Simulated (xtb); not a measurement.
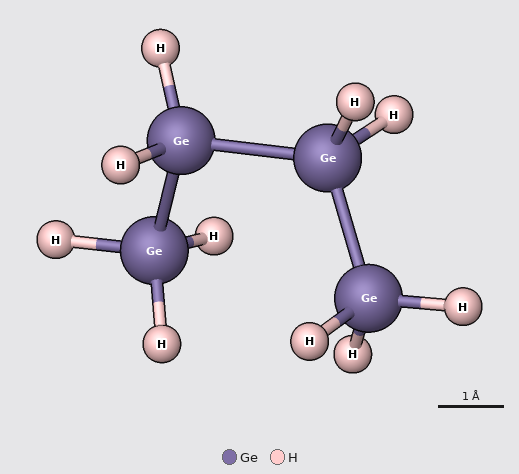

**Figure 1.** The structure as given in the input (ball-and-stick view, seen at a tilt). Sticks mark near contacts. Bond lengths as drawn: Ge–Ge 2.30 to 2.44 Å and Ge–H 1.48 to 1.62 Å.

Geometry relaxation, with input and output: Ge$_{4}$H$_{10}$ (part 1 of 3)

Ge$_{4}$H$_{10}$, SMILES [GeH3][GeH2][GeH2][GeH3], computed with GFN2-xTB (xtb 6.7.1).

The input (struc.tmol):
```
$coord
     -2.990529386743      3.307285279753     -0.603578524205  ge
     -1.171932553448      1.005220914733      2.595841188353  ge
      2.656161246251     -1.103883515700      1.509229769432  ge
      1.951009942847     -3.221151562992     -2.516907328128  ge
     -3.460938910946      1.534363126890     -2.863577585690  h
     -1.152959703157      5.412440182586     -1.675733538273  h
     -5.413403942909      4.770103375564      0.211498147868  h
     -1.014858517969      2.893510847504      4.975573297095  h
     -3.194525321896     -0.981693824482      3.759534535898  h
      3.592482746481     -2.940980767755      3.566952546537  h
      4.690923850942      0.960056460355      0.966273659305  h
     -0.101761751811     -5.094777221036     -2.218292805914  h
      1.413174990518     -1.256875742750     -4.654376547692  h
      4.493012833910     -4.741020490506     -3.297099655941  h
$end
```

Machine: 1 thread of Intel Xeon @ 2.70GHz, 189 GiB of memory available, shared host.

Launched with:
```bash
xtb struc.tmol --opt loose --parallel 1 > run.log 2> xtb.err
```

The program's output:
```
* xtb version 6.7.1
   ID    Z sym.   atoms
    1   32 ge     1-4
    2    1 h      5-14

           -------------------------------------------------
          |                Calculation Setup                |
           -------------------------------------------------

          program call               : xtb struc.tmol --opt loose --parallel 1
          coordinate file            : struc.tmol
          omp threads                :                     1

           -------------------------------------------------
          |                 G F N 2 - x T B                 |
           -------------------------------------------------

      * Hamiltonian:
        H0-scaling (s, p, d)           1.850000    2.230000    2.230000
        zeta-weighting                 0.500000
      * Dispersion:
        s8                             2.700000
        a1                             0.520000
        a2                             5.000000
        s9                             5.000000
      * Repulsion:
        kExp                           1.500000    1.000000
        rExp                           1.000000
      * Coulomb:
        alpha                          2.000000
        third order                    shell-resolved
        anisotropic                    true
        a3                             3.000000
        a5                             4.000000
        cn-shift                       1.200000
        cn-exp                         4.000000
        max-rad                        5.000000

          ...................................................
          :                      SETUP                      :
          :.................................................:
          :  # basis functions                  50          :
          :  # atomic orbitals                  46          :
          :  # shells                           22          :
          :  # electrons                        26          :
          :  max. iterations                   250          :
          :  Hamiltonian                  GFN2-xTB          :
          :  restarted?                      false          :
          :  GBSA solvation                  false          :
          :  PC potential                    false          :
          :  electronic temp.          300.0000000     K    :
          :  accuracy                    1.0000000          :
          :  -> integral cutoff          0.2500000E+02      :
          :  -> integral neglect         0.1000000E-07      :
          :  -> SCF convergence          0.1000000E-05 Eh   :
          :  -> wf. convergence          0.1000000E-03 e    :
          :  Broyden damping             0.4000000          :
          :  net charge                          0          :
          :  unpaired electrons                  0          :
          ...................................................

 iter      E             dE          RMSdq      gap      omega  full diag
   1    -12.8271066 -0.128271E+02  0.637E+00    5.23       0.0  T
   2    -12.8351227 -0.801615E-02  0.395E+00    5.17       1.0  T
   3    -12.7880478  0.470750E-01  0.330E+00    5.01       1.0  T
   4    -12.8364677 -0.484200E-01  0.803E-01    5.12       1.0  T
   5    -12.8400248 -0.355702E-02  0.340E-01    5.08       1.0  T
   6    -12.8398428  0.181993E-03  0.383E-01    5.09       1.0  T
   7    -12.8402218 -0.379061E-03  0.964E-02    5.08       1.0  T
   8    -12.8402533 -0.315070E-04  0.337E-02    5.08       1.0  T
   9    -12.8402534 -0.164274E-07  0.238E-02    5.08       1.1  T
  10    -12.8402546 -0.125600E-05  0.641E-03    5.08       4.2  T
  11    -12.8402547 -0.730804E-07  0.165E-03    5.08      16.2  T
  12    -12.8402547 -0.220317E-08  0.899E-04    5.08      29.7  T
  13    -12.8402547 -0.165519E-08  0.273E-04    5.08      97.8  T

   *** convergence criteria satisfied after 13 iterations ***

         #    Occupation            Energy/Eh            Energy/eV
      -------------------------------------------------------------
         1        2.0000           -0.6397048             -17.4073
       ...           ...                  ...                  ...
         7        2.0000           -0.4481316             -12.1943
         8        2.0000           -0.4417023             -12.0193
         9        2.0000           -0.4410518             -12.0016
        10        2.0000           -0.4316148             -11.7448
        11        2.0000           -0.4212418             -11.4626
        12        2.0000           -0.4032834             -10.9739
        13        2.0000           -0.3884048             -10.5690 (HOMO)
        14                         -0.2017517              -5.4899 (LUMO)
        15                         -0.1861278              -5.0648
        16                         -0.1799325              -4.8962
        17                         -0.1703044              -4.6342
        18                         -0.1446484              -3.9361
       ...                                ...                  ...
        46                          2.2482084              61.1769
      -------------------------------------------------------------
                  HL-Gap            0.1866531 Eh            5.0791 eV
             Fermi-level           -0.2950783 Eh           -8.0295 eV

 SCC (total)                   0 d,  0 h,  0 min,  0.019 sec
 SCC setup                      ...        0 min,  0.000 sec (  1.166%)
 Dispersion                     ...        0 min,  0.000 sec (  0.553%)
 classical contributions        ...        0 min,  0.000 sec (  0.163%)
 integral evaluation            ...        0 min,  0.004 sec ( 19.812%)
 iterations                     ...        0 min,  0.010 sec ( 53.846%)
 molecular gradient             ...        0 min,  0.004 sec ( 23.465%)
 printout                       ...        0 min,  0.000 sec (  0.881%)

         :::::::::::::::::::::::::::::::::::::::::::::::::::::
         ::                     SUMMARY                     ::
         :::::::::::::::::::::::::::::::::::::::::::::::::::::
         :: total energy             -12.790044310523 Eh    ::
         :: gradient norm              0.073502296926 Eh/a0 ::
         :: HOMO-LUMO gap              5.079088490390 eV    ::
         ::.................................................::
         :: SCC energy               -12.840217738525 Eh    ::
         :: -> isotropic ES           -0.009838716449 Eh    ::
         :: -> anisotropic ES          0.002740968245 Eh    ::
         :: -> anisotropic XC          0.005530475436 Eh    ::
         :: -> dispersion             -0.010778999100 Eh    ::
         :: repulsion energy           0.050173428002 Eh    ::
         :: add. restraining           0.000000000000 Eh    ::
         :: total charge               0.000000000000 e     ::
         :::::::::::::::::::::::::::::::::::::::::::::::::::::

      -----------------------------------------------------------
     |                   =====================                   |
     |                        A N C O P T                        |
     |                   =====================                   |
     |               Approximate Normal Coordinate               |
     |                Rational Function Optimizer                |
      -----------------------------------------------------------
      -----------------------------------------------------------
     |                   =====================                   |
     |                        A N C O P T                        |
     |                   =====================                   |
     |               Approximate Normal Coordinate               |
     |                Rational Function Optimizer                |
      -----------------------------------------------------------

          ...................................................
          :                      SETUP                      :
          :.................................................:
          :   optimization level             loose          :
          :   max. optcycles                   200          :
          :   ANC micro-cycles                  20          :
          :   degrees of freedom                36          :
          :.................................................:
          :   RF solver                   davidson          :
          :   write xtbopt.log                true          :
          :   linear?                        false          :
          :   energy convergence         0.5000000E-04 Eh   :
          :   grad. convergence          0.4000000E-02 Eh/α :
          :   maxmium RF displ.          1.0000000          :
          :   Hlow (freq-cutoff)         0.1000000E-01      :
          :   Hmax (freq-cutoff)         5.0000000          :
          :   S6 in model hess.         20.0000000          :
          ...................................................

generating ANC from exact Hessian ...
Using Lindh-Hessian (1995)
 Shifting diagonal of input Hessian by    1.0240959816030081E-002
 Lowest  eigenvalues of input Hessian
    0.000000    0.010000    0.000000    0.010040    0.000000    0.010094
    0.000000    0.000000    0.000000    0.010473    0.010518    0.010845
    0.010952    0.011216    0.011383    0.011470    0.011595    0.011880
 Highest eigenvalues
    0.303235    0.345419    0.353937    0.410754    0.421985    0.509631

........................................................................
.............................. CYCLE    1 ..............................
........................................................................

 iter      E             dE          RMSdq      gap      omega  full diag
   1    -12.8402547 -0.128403E+02  0.856E-05    5.08       0.0  T
   2    -12.8402547  0.100542E-11  0.331E-05    5.08     808.4  T
   3    -12.8402547 -0.490807E-11  0.485E-05    5.08     551.4  T
     SCC iter.                  ...        0 min,  0.002 sec
     gradient                   ...        0 min,  0.004 sec
 * total energy  :   -12.7900443 Eh     change       -0.1082547E-09 Eh
   gradient norm :     0.0735020 Eh/α   predicted     0.0000000E+00 (-100.00%)
   displ. norm   :     0.5040764 α      lambda       -0.2656327E-01
   maximum displ.:     0.2117951 α      in ANC's #24, #25, #17, ...

........................................................................
.............................. CYCLE    2 ..............................
........................................................................

 iter      E             dE          RMSdq      gap      omega  full diag
   1    -12.8611987 -0.128612E+02  0.187E+00    5.15       0.0  T
   2    -12.8607687  0.429989E-03  0.130E+00    5.10       1.0  T
   3    -12.8580852  0.268352E-02  0.118E+00    5.15       1.0  T
   4    -12.8608806 -0.279541E-02  0.561E-01    5.13       1.0  T
   5    -12.8619168 -0.103621E-02  0.214E-01    5.11       1.0  T
   6    -12.8619353 -0.184883E-04  0.139E-01    5.12       1.0  T
   7    -12.8619794 -0.441693E-04  0.652E-02    5.12       1.0  T
   8    -12.8619819 -0.244821E-05  0.297E-02    5.12       1.0  T
   9    -12.8619825 -0.622614E-06  0.159E-02    5.13       1.7  T
  10    -12.8619827 -0.208593E-06  0.784E-03    5.13       3.4  T
  11    -12.8619828 -0.544769E-07  0.183E-03    5.13      14.6  T
  12    -12.8619828 -0.282787E-08  0.363E-04    5.13      73.7  T
  13    -12.8619828 -0.153740E-09  0.719E-05    5.13     371.6  T
     SCC iter.                  ...        0 min,  0.011 sec
     gradient                   ...        0 min,  0.004 sec
 * total energy  :   -12.8027042 Eh     change       -0.1265992E-01 Eh
   gradient norm :     0.0448409 Eh/α   predicted    -0.1665641E-01 (  31.57%)
   displ. norm   :     0.4242215 α      lambda       -0.1360372E-01
   maximum displ.:     0.2036219 α      in ANC's #25, #16, #12, ...

........................................................................
.............................. CYCLE    3 ..............................
........................................................................
```

Timing: the xtb run behind this (14 atoms in its input) took 0.2 s of wall time on one thread of Intel Xeon at 2.7 GHz. The machine was shared with other jobs.
